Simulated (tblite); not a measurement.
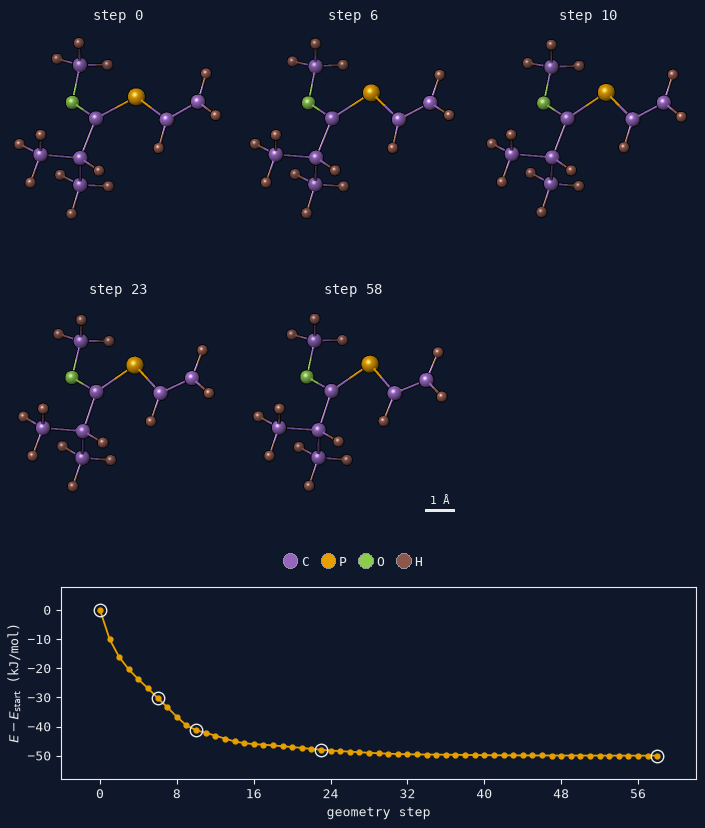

Frames of a relaxation of C7H13OP, marked on the history of the run. Style: ball-and-stick. Shown at a tilt.

Theory: tblite 0.8.0, GFN2-xTB geometry optimisation, gas phase. 

**Describe the path.**

Over 58 geometry steps the energy falls by 50.0 kJ/mol. The largest move after the best rigid fit is that of an H atom, 0.45 Å. By element the largest moves are H 0.45 Å, C 0.31 Å, P 0.29 Å, O 0.02 Å. Among the contacts that change: C–O 1.445 → 1.400 Å, C–C 1.535 → 1.509 Å, C–P 1.725 → 1.704 Å, C–H 1.097 → 1.081 Å. Bond angles that change, for instance: C–P–C 122.7° → 104.9°, P–C–O 124.8° → 119.6°, P–C–C 126.4° → 130.4°. The run took 0.42 s on 1 thread of Arm Neoverse V2, on a shared host. From step 0 to 6: the P atom moves most (0.16 Å), energy −30.2 kJ/mol. From step 6 to 10: an H atom moves most (0.17 Å), energy −11.0 kJ/mol. From step 10 to 23: an H atom moves most (0.14 Å), energy −6.74 kJ/mol. From step 23 to 58: an H atom moves most (0.15 Å), energy −2.01 kJ/mol.
